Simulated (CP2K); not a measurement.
**Near-edge X-ray absorption of oxirane by TDDFT**

Wanted: line positions and strengths at the O K and C K edges of oxirane.

Main program and level: CP2K 2026.2; linear-response TDDFT with core-valence separation, all-electron GAPW.

### 1. Set-up

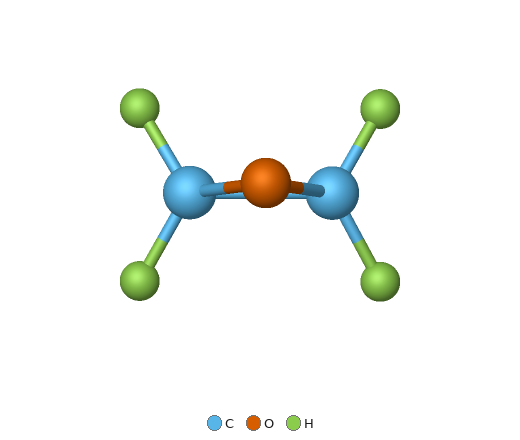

The starting structure, seen tilted (carbon blue, oxygen orange, hydrogen green).

Bond lengths: C1–C2 1.503 Å, C1–O3 1.433 Å, C2–O3 1.433 Å, C1–H4 1.082 Å, C1–H5 1.082 Å, C2–H6 1.082 Å, C2–H7 1.082 Å. Angles: C1–C2–O3 58.4°, C1–C2–H6 118.5°, C1–C2–H7 118.5°, O3–C2–H6 117.5°, O3–C2–H7 117.5°, H6–C2–H7 115.0°, C2–C1–O3 58.4°, C2–C1–H4 118.5°, C2–C1–H5 118.5°, O3–C1–H4 117.5°, O3–C1–H5 117.5°, H4–C1–H5 115.0°, C1–O3–C2 63.2°.

### 2. Geometry

The start structure is a rough guess, built from the bonding pattern.

Input file run.inp:

```
&GLOBAL
  PROJECT mol
  RUN_TYPE GEO_OPT
  PRINT_LEVEL LOW
&END GLOBAL
&MOTION
  &GEO_OPT
    OPTIMIZER BFGS
    MAX_ITER 60
    MAX_FORCE 6.0E-4
    MAX_DR 6.0E-3
    RMS_DR 3.0E-3
  &END GEO_OPT
&END MOTION
&FORCE_EVAL
  &DFT
    BASIS_SET_FILE_NAME BASIS_MOLOPT_UZH
    POTENTIAL_FILE_NAME POTENTIAL_UZH
    CHARGE 0
    &MGRID
      CUTOFF 320
      REL_CUTOFF 40
    &END MGRID
    &SCF
      EPS_SCF 1.0E-6
      MAX_SCF 60
    &END SCF
    &XC
      &XC_FUNCTIONAL PBE
      &END XC_FUNCTIONAL
    &END XC
  &END DFT
  &SUBSYS
    &CELL
      ABC 10 10 10
      PERIODIC XYZ
    &END CELL
    &TOPOLOGY
      &CENTER_COORDINATES
      &END CENTER_COORDINATES
    &END TOPOLOGY
    &COORD
      C     0.751200    0.019800   -0.018600
      C    -0.751100   -0.018200   -0.023400
      O    -0.002600   -0.047100    1.198700
      H     1.244500    0.955300   -0.249400
      H     1.290800   -0.868500   -0.320900
      H    -1.243200   -0.932600   -0.328900
      H    -1.289600    0.891200   -0.257400
    &END COORD
    &KIND C
      BASIS_SET TZV2P-MOLOPT-PBE-GTH-q4
      POTENTIAL GTH-PBE-q4
    &END KIND
    &KIND O
      BASIS_SET TZV2P-MOLOPT-PBE-GTH-q6
      POTENTIAL GTH-PBE-q6
    &END KIND
    &KIND H
      BASIS_SET TZV2P-MOLOPT-PBE-GTH-q1
      POTENTIAL GTH-PBE-q1
    &END KIND
  &END SUBSYS
&END FORCE_EVAL
```

On the command line:

```
OMP_NUM_THREADS=2 cp2k.psmp -i run.inp -o run.out
```

Numbers of over 12 decimals in the logs are rounded to 6 here.

Log:

```text
 [... set-up and first SCF ...]
    13 DIIS/Diag.  0.61E-06    0.4     0.00000051       -29.7255863450 -1.37E-11
  *** SCF run converged in    13 steps ***
  Electronic density on regular grids:        -18.0000000145       -0.0000000145
  Core density on regular grids:               17.9999999989       -0.0000000011
  Total charge density on r-space grids:       -0.0000000155
  Total charge density g-space grids:          -0.0000000155
  Overlap energy of the core charge distribution:               1.59376e-06
[...]
Total charge density on r-space grids:        0.0000001166
  Total charge density g-space grids:           0.0000001166
  Overlap energy of the core charge distribution:               1.216e-06
  Self energy of the core charge distribution:                -73.830313
  Core Hamiltonian energy:                                     22.111027
  Hartree energy:                                              30.383011
  Exchange-correlation energy:                                 -8.391460
  Total energy:                                               -29.727734
 ENERGY| Total FORCE_EVAL ( QS ) energy [hartree]            -29.727734
```

Elapsed: 46 s, on 2 threads of Arm Neoverse V1, shared host; peak memory 0.6 GiB.

The optimisation converged. Bond lengths (Å): C1–C2 1.472, C1–O3 1.447, C2–O3 1.447, C–H 1.093.

### 3. O K edge, PBEh(45%), aug-cc-pVTZ

One atom of each bonding pattern is excited: O3 (bonded to 2 C).

Input file run.inp:

```
&GLOBAL
  PROJECT mol
  RUN_TYPE ENERGY
  PRINT_LEVEL LOW
&END GLOBAL
&FORCE_EVAL
  &DFT
    BASIS_SET_FILE_NAME EMSL_BASIS_SETS
    POTENTIAL_FILE_NAME POTENTIAL
    AUTO_BASIS RI_XAS MEDIUM
    CHARGE 0
    &MGRID
      CUTOFF 300
      REL_CUTOFF 50
      NGRIDS 5
    &END MGRID
    &QS
      METHOD GAPW
    &END QS
    &POISSON
      PERIODIC NONE
      PSOLVER WAVELET
    &END POISSON
    &SCF
      SCF_GUESS ATOMIC
      EPS_SCF 1.0E-07
      MAX_SCF 60
    &END SCF
    &XC
      &XC_FUNCTIONAL
        &HYB_GGA_XC_PBEH
          _BETA 0.45
        &END HYB_GGA_XC_PBEH
      &END XC_FUNCTIONAL
      &HF
        FRACTION 0.45
        &MEMORY
          MAX_MEMORY 3000
        &END MEMORY
      &END HF
    &END XC
    &XAS_TDP
      &DONOR_STATES
        DEFINE_EXCITED BY_INDEX
        ATOM_LIST 3
        STATE_TYPES 1s
        N_SEARCH 3
        LOCALIZE
      &END DONOR_STATES
      TAMM_DANCOFF T
      N_EXCITED 30
      GRID O 150 200
      &KERNEL
        RI_REGION 3
        &XC_FUNCTIONAL
          &HYB_GGA_XC_PBEH
            _BETA 0.45
          &END HYB_GGA_XC_PBEH
        &END XC_FUNCTIONAL
        &EXACT_EXCHANGE
          FRACTION 0.45
        &END EXACT_EXCHANGE
      &END KERNEL
    &END XAS_TDP
    &LOCALIZE
    &END LOCALIZE
  &END DFT
  &SUBSYS
    &CELL
      ABC 11 11 11
      PERIODIC NONE
    &END CELL
    &TOPOLOGY
      &CENTER_COORDINATES
      &END CENTER_COORDINATES
    &END TOPOLOGY
    &COORD
      C     0.736087    0.021214   -0.051233
      C    -0.735933   -0.014231   -0.054957
      O    -0.001181   -0.071349    1.190880
      H     1.251590    0.971511   -0.211109
      H     1.295556   -0.877506   -0.325653
      H    -1.249606   -0.939369   -0.331119
      H    -1.296512    0.909731   -0.216809
    &END COORD
    &KIND C
      BASIS_SET aug-cc-pVTZ
      POTENTIAL ALL
    &END KIND
    &KIND O
      BASIS_SET aug-cc-pVTZ
      POTENTIAL ALL
    &END KIND
    &KIND H
      BASIS_SET aug-cc-pVTZ
      POTENTIAL ALL
    &END KIND
  &END SUBSYS
&END FORCE_EVAL
```

Log:

```text
[banner, memory and clock lines left out]
 [... set-up lines ...]
 [... banner ...]
 TOTAL NUMBERS AND MAXIMUM NUMBERS
  Total number of            - Atomic kinds:                                   3
                             - Atoms:                                          7
                             - Shell sets:                                    75
                             - Shells:                                        78
                             - Primitive Cartesian functions:                110
                             - Cartesian basis functions:                    265
                             - Spherical basis functions:                    230
  Maximum angular momentum of the orbital basis functions:                     3
 SCF PARAMETERS         Density guess:                                    ATOMIC
                        max_scf:                                              60
                        max_scf_history:                                       0
                        max_diis:                                              4
                        eps_scf:                                        1.00E-07
                        eps_scf_history:                                0.00E+00
                        eps_diis:                                       1.00E-01
                        eps_eigval:                                     1.00E-05
                        level_shift [a.u.]:                             0.000000
                        Mixing method:                           DIRECT_P_MIXING
                        No outer SCF
 Extrapolation method: initial_guess
 Number of electrons:                                                         24
 Number of occupied orbitals:                                                 12
 Number of molecular orbitals:                                                12
 Number of orbital functions:                                                230
 Number of independent orbital functions:                                    230
 SCF WAVEFUNCTION OPTIMIZATION
  Step     Update method      Time    Convergence         Total energy    Change
     1 P_Mix/Diag. 0.40E+00   21.0     0.25937525      -154.3252183518 -1.54E+02
     2 P_Mix/Diag. 0.40E+00    3.0     0.16072089      -153.9543743143  3.71E-01
     3 P_Mix/Diag. 0.40E+00    3.0     0.11659836      -153.8024108619  1.52E-01
     4 P_Mix/Diag. 0.40E+00    3.0     0.08203844      -153.7377774834  6.46E-02
     5 DIIS/Diag.  0.61E-02    3.0     0.06821378      -153.7088323378  2.89E-02
     6 DIIS/Diag.  0.37E-02    3.1     0.00041991      -153.6798710961  2.90E-02
     7 DIIS/Diag.  0.28E-02    3.1     0.00070854      -153.6798765274 -5.43E-06
     8 DIIS/Diag.  0.38E-02    3.1     0.00094613      -153.6798708688  5.66E-06
     9 DIIS/Diag.  0.34E-03    3.0     0.00035934      -153.6798809968 -1.01E-05
    10 DIIS/Diag.  0.53E-04    3.0     0.00001972      -153.6798811658 -1.69E-07
    11 DIIS/Diag.  0.38E-05    3.0     0.00000225      -153.6798811674 -1.58E-09
    12 DIIS/Diag.  0.13E-05    3.0     0.00000095      -153.6798811674 -2.83E-11
    13 DIIS/Diag.  0.13E-05    3.0     0.00000025      -153.6798811675 -2.02E-12
    14 DIIS/Diag.  0.55E-06    3.0     0.00000009      -153.6798811675 -5.40E-13
  *** SCF run converged in    14 steps ***
  Electronic density on regular grids:        -18.4399955481        5.5600044519
  Core density on regular grids:               24.0000000000       -0.0000000000
  Hard and soft densities (Lebedev):         -146.3228322439     -140.7628279005
  Total Rho_soft + Rho1_hard - Rho1_soft      -23.9999998915
  Total charge density (r-space):               0.0000001085
  Total Rho_soft + Rho0_soft (g-space):         0.0000000119
  Overlap energy of the core charge distribution:               3.45501e-06
  Self energy of the core charge distribution:               -136.777509
  Core Hamiltonian energy:                                    -19.213623
  Hartree energy:                                              46.513380
  Exchange-correlation energy:                                 -5.089352
  Hartree-Fock Exchange energy:                                -8.982689
  GAPW| Exc from hard and soft atomic rho1:                    -6.651903
  GAPW| local Eh = 1 center integrals:                        -23.478187
  Total energy:                                              -153.679881
  !===========================================================================!
  !                              XAS TDP                                      !
  !    Starting TDDFPT driven X-rays absorption spectroscopy calculations     !
  !===========================================================================!
  # Create and initialize the XAS_TDP environment
 LOCALIZE| The spread relative to a set of orbitals is computed
 LOCALIZE| Orbitals to be localized: Those with index between          1 and        3
 LOCALIZE| Spread defined by the Berry phase operator
 LOCALIZE| Optimal unitary transformation generated by Jacobi algorithm
  XAS_TDP| Reference calculation: Restricted Closed-Shell Kohn-Sham
  XAS_TDP| Tamm-Dancoff Approximation (TDA): On
  XAS_TDP| Transition Dipole Representation: VELOCITY
  XAS_TDP| EPS_PGF_XAS: 1.0E-05 (= EPS_PGF_ORB)
  XAS_TDP| EPS_FILTER: 1.0E-10
  XAS_TDP| Radial Grid(s) Info: Kind,  na,  nr
                                   O, 150, 200
  XAS_TDP| RI Region's Radius:  3.00 Ang
  XAS_TDP| XC Kernel Functional(s) used for the kernel:
 [... set-up lines ...]
  XAS_TDP| Exact Exchange Kernel: Yes
  EXACT_EXCHANGE| Scale: 0.450
  EXACT_EXCHANGE| Potential : Coulomb
  EXACT_EXCHANGE| EPS_SCREENING: 1.0E-08
  XAS_TDP| Overlap matrix occupation:  1.00
  # Localizing core orbitals for better identification
    Spread Functional     sum_in -w_i ln(|z_in|^2)    sum_in w_i(1-|z_in|^2)
                          sum_in w_i(1-|z_in|^2)/n
    Initial Spread (Berry) :                 4.2278707961        3.8766122865
                                             1.2922040955
    Localization by iterative Jacobi rotation
    Localization  for spin   1 converged in      2 iterations
    Spread Functional     sum_in -w_i ln(|z_in|^2)    sum_in w_i(1-|z_in|^2)
                          sum_in w_i(1-|z_in|^2)/n
    Total Spread (Berry) :                   0.2506079627        0.2502689240
                                             0.0834229747
  # Diagonalize localized MOs wrt the KS matrix in the subspace of each excited
    atom for better donor state identification.
  # Assign the relevant subset of the    3  lowest energy MOs to excited atoms
                    Associated    Associated        Distance to   MO spread (Ang^2)
  Spin  MO index    atom index     atom kind    MO center (Ang)   -w_i ln(|z_ij|^2)
     1         1             3             O          1.761E-04           1.499E-02
  # Integrating the xc kernel on the atomic grids ...
      Excited atom, natoms in RI_REGION:
                 3                    7
  # Computing the RI 3-center Coulomb integrals ...
  # Computing the RI 3-center Exchange integrals for batch    1(/   1) of 1 atoms of kind: O
  # Start of calculations for donor state of type 1s for atom   3 of kind O
    The following localized MO(s) have been associated with the donor state(s)
    based on the overlap with the components of a minimal STO basis:
                                             Spin   MO index     overlap(sum)
                                                1          1          0.99837
    The next best overlap for spin 1 is 0.00000 for MO with index    1
    Mulliken population analysis retricted to the associated MO(s) yields:
                                                  Spin  MO index     charge
                                                     1         1      0.999
    Calculations done:
    First singlet XAS excitation energy (eV):                530.344016
  !===========================================================================!
  !     End of TDDFPT driven X-rays absorption spectroscopy calculations      !
  !===========================================================================!
 ENERGY| Total FORCE_EVAL ( QS ) energy [hartree]           -153.679881
```

It took 69 s on 2 threads; peak memory 2.8 GiB; 2.1 min of CPU time.

230 basis functions. The leading line of an atom is its first one with 35 % of the strongest within 2.5 eV of its lowest line over the strength cut. The first lines with a strength over 0.0015, states within 0.01 eV together:

```tsv
atom	energy (eV)	states	strength, one atom
O3 (bonded to 2 C)	530.34	1	0.0343
	530.62	1	0.0458
	533.35	1	0.0160
	534.46	1	0.0123
	535.80	1	0.0024
	536.41	1	0.0017
	537.40	1	0.0048
```

On this uncorrected scale the thresholds (GW2X ionisation energy less its shift, from the run below) lie at O3 533.2 eV; lines above them are discretised continuum.

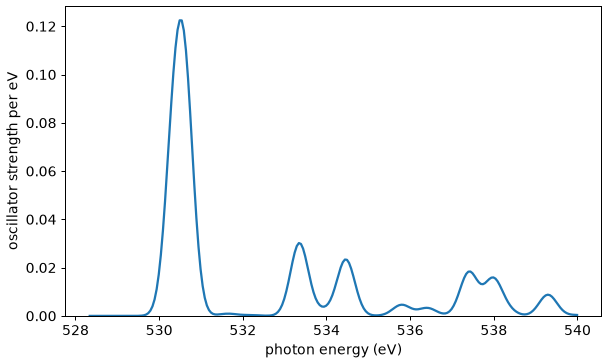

The O K spectrum of all atoms, Gaussian full width 0.5 eV.

### 4. GW2X correction, O K edge

Changed: GW2X switched on. The orbitals of the earlier run with this functional and basis are copied in, so most of the SCF is skipped.

run.inp, as its differences from that of step 3:

```diff
@@ -24,3 +24,3 @@
     &SCF
-      SCF_GUESS ATOMIC
+      SCF_GUESS RESTART
       EPS_SCF 1.0E-07
@@ -63,2 +63,4 @@
       &END KERNEL
+      &GW2X
+      &END GW2X
     &END XAS_TDP
```

Log:

```text
 [... SCF ...]
 Total energy:                                              -153.679881
 [...]
  # Start of calculations for donor state of type 1s for atom   3 of kind O
    The following localized MO(s) have been associated with the donor state(s)
    based on the overlap with the components of a minimal STO basis:
                                             Spin   MO index     overlap(sum)
                                                1          1          0.99837
    The next best overlap for spin 1 is 0.00000 for MO with index    1
    Mulliken population analysis retricted to the associated MO(s) yields:
                                                  Spin  MO index     charge
                                                     1         1      0.999
    - GW2X correction for donor MO with spin  1 and MO index    1:
                             iteration                convergence (eV)
                                     1                       18.041946
                                     2                        4.824228
                                     3                        0.195093
                                     4                        0.364193
                                     5                        0.087111
                                     6                        0.015825
                                     7                        0.000151
      Final GW2X shift for this donor MO (eV):   2.976384
    Calculations done:
    First singlet XAS excitation energy (eV):                533.320410
    Ionization potentials for XPS (GW2X):                    536.154159
  !===========================================================================!
  !     End of TDDFPT driven X-rays absorption spectroscopy calculations      !
  !===========================================================================!
 ENERGY| Total FORCE_EVAL ( QS ) energy [hartree]           -152.917467
```

Run time: 32 s. Hardware: 2 threads; peak memory 3.1 GiB; 58 s of CPU time.

The closing ENERGY line (-152.917 Ha) differs from the SCF total energy (-153.680 Ha); it is printed after the GW2X step and isn't used here.

Against PBEh(45%) in aug-cc-pVTZ, the leading line moves by +2.98 eV, to 533.32 eV.

```tsv
atom	GW2X shift (eV)	core ionisation energy (eV)	leading line (eV)	term value (eV)
O3	2.98	536.15	533.32	2.83
```

### 5. C K edge, PBEh(45%), aug-cc-pVTZ

One atom of each bonding pattern is excited: C1 (bonded to C, O and 2 H), counted 2 times.

run.inp, as its differences from that of step 4:

```diff
@@ -44,3 +44,3 @@
         DEFINE_EXCITED BY_INDEX
-        ATOM_LIST 3
+        ATOM_LIST 1
         STATE_TYPES 1s
@@ -51,3 +51,3 @@
       N_EXCITED 30
-      GRID O 150 200
+      GRID C 150 200
       &KERNEL
@@ -63,4 +63,2 @@
       &END KERNEL
-      &GW2X
-      &END GW2X
     &END XAS_TDP
```

Log:

```text
 [... SCF ...]
 Total energy:                                              -153.679881
 [...]
  # Start of calculations for donor state of type 1s for atom   1 of kind C
    The following localized MO(s) have been associated with the donor state(s)
    based on the overlap with the components of a minimal STO basis:
                                             Spin   MO index     overlap(sum)
                                                1          2          0.99997
    The next best overlap for spin 1 is 0.00000 for MO with index    1
    Mulliken population analysis retricted to the associated MO(s) yields:
                                                  Spin  MO index     charge
                                                     1         2      1.001
    Calculations done:
    First singlet XAS excitation energy (eV):                284.439808
  !===========================================================================!
  !     End of TDDFPT driven X-rays absorption spectroscopy calculations      !
  !===========================================================================!
 ENERGY| Total FORCE_EVAL ( QS ) energy [hartree]           -153.679881
```

Elapsed: 29 s, on 2 threads; peak memory 2.8 GiB.

230 basis functions. The leading line of an atom is its first one with 35 % of the strongest within 2.5 eV of its lowest line over the strength cut. The first lines with a strength over 0.0015, states within 0.01 eV together:

```tsv
atom	energy (eV)	states	strength, one atom
C1 (bonded to C, O and 2 H), 2 alike	284.44	1	0.0462
	285.14	1	0.0057
	285.66	1	0.0217
	285.78	1	0.0166
	286.16	1	0.0027
	287.14	1	0.0039
	287.70	1	0.0085
```

On this uncorrected scale the thresholds (GW2X ionisation energy less its shift, from the run below) lie at C1 287.2 eV; lines above them are discretised continuum.

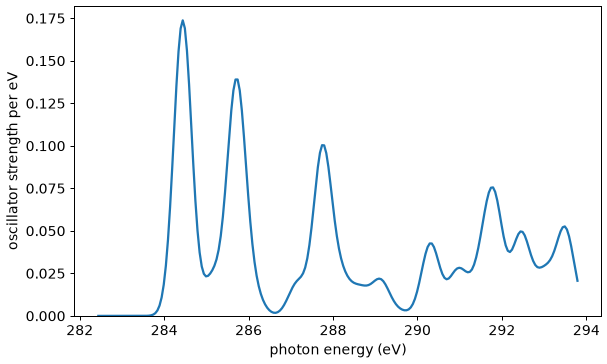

The C K spectrum of all atoms, Gaussian full width 0.5 eV.

### 6. GW2X correction, C K edge

Changed: GW2X switched on. The orbitals of the earlier run with this functional and basis are copied in, so most of the SCF is skipped.

run.inp, as its differences from that of step 5:

```diff
@@ -63,2 +63,4 @@
       &END KERNEL
+      &GW2X
+      &END GW2X
     &END XAS_TDP
```

Log:

```text
 [... SCF ...]
 Total energy:                                              -153.679881
 [...]
  # Start of calculations for donor state of type 1s for atom   1 of kind C
    The following localized MO(s) have been associated with the donor state(s)
    based on the overlap with the components of a minimal STO basis:
                                             Spin   MO index     overlap(sum)
                                                1          2          0.99997
[...]
4                        0.000001
      Final GW2X shift for this donor MO (eV):   5.214212
    Calculations done:
    First singlet XAS excitation energy (eV):                289.654019
    Ionization potentials for XPS (GW2X):                    292.451583
  !===========================================================================!
  !     End of TDDFPT driven X-rays absorption spectroscopy calculations      !
  !===========================================================================!
 ENERGY| Total FORCE_EVAL ( QS ) energy [hartree]           -152.917467
```

Elapsed: 32 s, on 2 threads; peak memory 3.1 GiB.

The closing ENERGY line (-152.917 Ha) differs from the SCF total energy (-153.680 Ha); it is printed after the GW2X step and isn't used here.

Against PBEh(45%) in aug-cc-pVTZ, the leading line moves by +5.21 eV, to 289.65 eV.

```tsv
atom	GW2X shift (eV)	core ionisation energy (eV)	leading line (eV)	term value (eV)
C1	5.21	292.45	289.65	2.80
```

(Part 1 of 2 ends here.)

[Banner, clock and machine lines of the logs are left out without a mark of their own.]

[Logs are printed without paths, hosts, clocks, repeated set-up lines and the standing remarks that a program may print on its own settings, such as how far it seeks lower states.]

[Hosts, paths, dates, database ids (printed as entryN), source tags and the programs' standing remarks are cut or masked in the printed files.]
